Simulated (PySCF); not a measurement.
```yaml
atoms:
  - { symbol: Th, position_ang: [0.0000, 0.0000, -0.6422] }
  - { symbol: Se, position_ang: [0.0000, 0.0000, 1.8648] }
```

Theory: PBE0/ANO-RCC-VDZP, spin-free X2C-1e, Gaussian nucleus, at a bond length of 2.507 Å (PySCF).

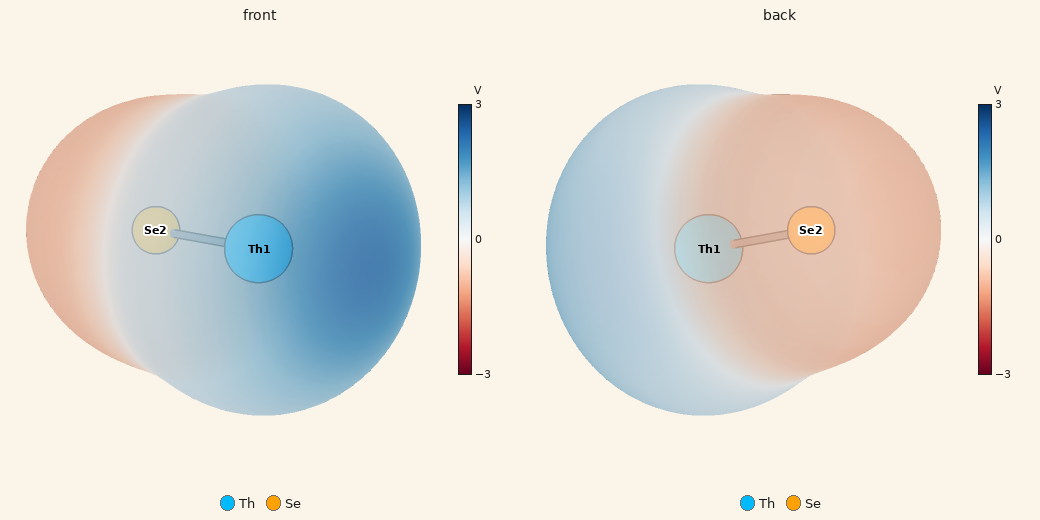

ThSe. The molecular electrostatic potential painted on the density surface at 0.001 e/bohr³, seen from the front and from behind; the colour scale runs from red (negative) to blue (positive).

Which sites attract a positive test charge, and which a negative one?

A positive charge is drawn to the negative regions and a negative charge to the positive ones. The most negative region (about −0.8 V) lies over Se2, the most positive (about +2.2 V) over Th1.
